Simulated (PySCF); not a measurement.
# singlet [SiClF2]+: levels of theory compared

Wanted: a comparison of 6 runs (PBE0/STO-3G, BCCD(T)/STO-3G, CCSDT/STO-3G, QCISD(T)/STO-3G, CCSD(T)/STO-3G, FCI/STO-3G) of singlet [SiClF2]+. The job is set up through a Python script.

Program for the calculation: PySCF 2.14.0.

3 further runs of the same task are left out: 3 set aside as unsound or not needed.

## 1. The molecule

[SiClF2]+: 4 atoms, total charge +1, spin state singlet. As SMILES of the parent species, `F[Si](F)Cl`. Geometry: relaxed at PBE0-D4/def2-TZVP. That shape belongs to the parent species and isn't relaxed for this state.

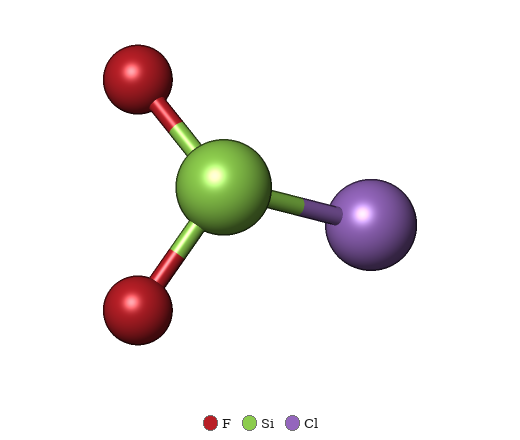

The structure, seen from a chosen angle (fluorine red, silicon green, chlorine purple).

## 2. A single-point energy at PBE0/STO-3G (run 1)

File calc.py:

```python
from pyscf import gto, dft

system = gto.Mole()
system.atom = '''
F      1.308200     0.129000     0.798000
Si     0.221200    -0.316500    -0.265700
F     -0.871800    -1.157400     0.514900
Cl    -0.657600     1.344900    -1.047300
'''
system.basis = 'sto-3g'
system.spin = 0
system.max_memory = 1860
system.verbose = 3
system.charge = 1
system.build()

mf = dft.RKS(system)
mf.xc = 'pbe0'
mf.conv_tol = 1e-10
mf.grids.level = 5
mf.kernel()
if not mf.converged:
    mf = mf.newton().run(mf.mo_coeff, mf.mo_occ)

energy = mf.e_tot
print('E = %.10f Eh' % energy)
```

Launch:

```console
$ OMP_NUM_THREADS=1 python calc.py
```

What it wrote:

```text
converged SCF energy = -937.4862200646
E = -937.4862200646 Eh
```

Wall time 3.6 s (1 thread of Arm Neoverse V2, shared host); peak memory 0.23 GiB.

## 3. A single-point energy at BCCD(T)/STO-3G (run 2)

File calc.py:

```python
from pyscf import gto, cc
from pyscf.cc.bccd import bccd_kernel_

mol = gto.Mole()
mol.atom = '''
F      2.472140     0.243775     1.508001
Si     0.418007    -0.598098    -0.502100
F     -1.647463    -2.187169     0.973020
Cl    -1.242684     2.541493    -1.979110
'''
mol.unit = 'bohr'
mol.verbose = 3
mol.basis = 'sto-3g'
mol.charge = 1
mol.max_memory = 1860
mol.build()

mf = mol.RHF()
mf.conv_tol = 1e-10
mf.kernel()
if not mf.converged:
    mf = mf.newton().run(mf.mo_coeff, mf.mo_occ)

mycc = cc.CCSD(mf, frozen=12).run()
mycc = bccd_kernel_(mycc, diis=True)
e_t = mycc.ccsd_t()
energy = mycc.e_tot + e_t
print('E = %.10f Eh' % energy)
```

Launch:

```console
$ OMP_NUM_THREADS=1 python calc.py
```

What it wrote:

```text
converged SCF energy = -936.044484111426
E(CCSD) = -936.1664499963442  E_corr = -0.1219658849178932
BCCD loop starts.

[... 26 lines left out ...]
CCSD converged
[... 28 lines left out ...]
CCSD converged
[... 22 lines left out ...]
CCSD converged
[... 21 lines left out ...]
CCSD converged
[... 19 lines left out ...]
CCSD converged
[... 3 lines left out ...]
E = -936.1792754357 Eh
```

Run time: 1 s. Hardware: 1 thread of Arm Neoverse V2, shared host; peak memory 0.12 GiB.

Run 3 isn't shown in full; the table further down has it.

## 4. The energy at QCISD(T)/STO-3G (run 4)

File mol.xyz:

```xyz
4

F      1.308200     0.129000     0.798000
Si     0.221200    -0.316500    -0.265700
F     -0.871800    -1.157400     0.514900
Cl    -0.657600     1.344900    -1.047300
```

File job.py:

```python
from pyscf import gto, cc

mol = gto.Mole()
mol.atom = 'mol.xyz'
mol.spin = 0
mol.max_memory = 1860
mol.charge = 1
mol.basis = 'sto-3g'
mol.verbose = 4
mol.build()

mf = mol.RHF()
mf.conv_tol = 1e-10
mf.kernel()
if not mf.converged:
    mf = mf.newton().run(mf.mo_coeff, mf.mo_occ)

mycc = cc.QCISD(mf, frozen=12)
mycc.kernel()
e_t = mycc.qcisd_t()
etot = mycc.e_tot + e_t
print('Final energy', etot)
```

Launch:

```console
$ OMP_NUM_THREADS=1 python job.py
```

What it wrote:

```text
PySCF version 2.14.0

[... 60 lines left out ...]
converged SCF energy = -936.044484072917
[... 11 lines left out ...]
Init t2, MP2 energy = -936.149052343124  E_corr(MP2) -0.104568270206794
[... 15 lines left out ...]
QCISD converged
[... 2 lines left out ...]
Final energy -936.1822084811154
```

Run time: 0.68 s. Hardware: 1 thread of Arm Neoverse V2, shared host; peak memory 0.12 GiB.

Run 5 isn't shown in full; the table further down has it.

## 5. A single-point energy at FCI/STO-3G (run 6)

File input.py:

```python
from pyscf import gto, scf, mcscf
from pyscf import fci

molecule = gto.M(
    atom=[
    ('F', (1.308200, 0.129000, 0.798000)),
    ('Si', (0.221200, -0.316500, -0.265700)),
    ('F', (-0.871800, -1.157400, 0.514900)),
    ('Cl', (-0.657600, 1.344900, -1.047300)),
],
    basis='sto-3g',
    verbose=3,
    max_memory=1860,
    charge=1,
)

mf = scf.RHF(molecule)
mf.conv_tol = 1e-10
mf.kernel()
if not mf.converged:
    mf = mf.newton().run(mf.mo_coeff, mf.mo_occ)

cas = mcscf.CASCI(mf, mf.mo_coeff.shape[-1] - 12, (molecule.nelec[0] - 12, molecule.nelec[1] - 12))  # full CI above the frozen core
cas.fcisolver = fci.direct_spin0.FCI(molecule)  # even spin states alone
cas.kernel()
print('<S^2> = %.4f' % cas.fcisolver.spin_square(cas.ci, cas.ncas, cas.nelecas)[0])
e_tot = cas.e_tot
print('E = %.10f Eh' % e_tot)
```

Launch:

```console
$ OMP_NUM_THREADS=1 python input.py
```

What it wrote:

```text
converged SCF energy = -936.044484072917
CASCI E = -936.181243983978  E(CI) = -118.521022831320  S^2 = 0.0000000
<S^2> = 0.0000
E = -936.1812439840 Eh
```

It took 2.3 min on 1 thread of Arm Neoverse V2, shared host; peak memory 0.84 GiB.

## 6. The series

| run | level | integration grid | frozen core orbitals | energy (Eh) | HOMO energy (eV) | LUMO energy (eV) | HOMO–LUMO gap (eV) | wall time |
| --- | --- | --- | --- | --- | --- | --- | --- | --- |
| 1 | PBE0/STO-3G | 5 | – | -937.486220 | -14.71 | -10.09 | 4.63 | 3.6 s |
| 2 | BCCD(T)/STO-3G | – | 12 | -936.179275 | – | – | – | 1 s |
| 3 | CCSDT/STO-3G | – | 12 | -936.180832 | -18.44 | -6.72 | 11.73 | 1.9 s |
| 4 | QCISD(T)/STO-3G | – | 12 | -936.182208 | -18.44 | -6.72 | 11.73 | 0.68 s |
| 5 | CCSD(T)/STO-3G | – | 12 | -936.179318 | -18.44 | -6.72 | 11.73 | 0.62 s |
| 6 | FCI/STO-3G | – | 12 | -936.181244 | -18.44 | -6.72 | 11.73 | 2.3 min |

## 7. Outcome

| quantity | value |
| --- | --- |
| run 6: total energy | -936.18124 Eh |
| run 6: HOMO energy (Hartree–Fock orbitals) | -18.44 eV |
| run 6: LUMO energy (Hartree–Fock orbitals) | -6.72 eV |
| run 6: HOMO–LUMO gap (Hartree–Fock orbitals) | 11.73 eV |
| run 6: correlation energy (12 core orbitals frozen) | -136.8 mEh |

What this shows: Against full CI in this basis: BCCD(T) +2.0 mEh; CCSDT +0.4 mEh; QCISD(T) -1.0 mEh; CCSD(T) +1.9 mEh. In runs 1, 2, 3, 4, 5, 6 the basis is minimal, so the values are rough. All runs together took 2.5 min, the longest 2.3 min.
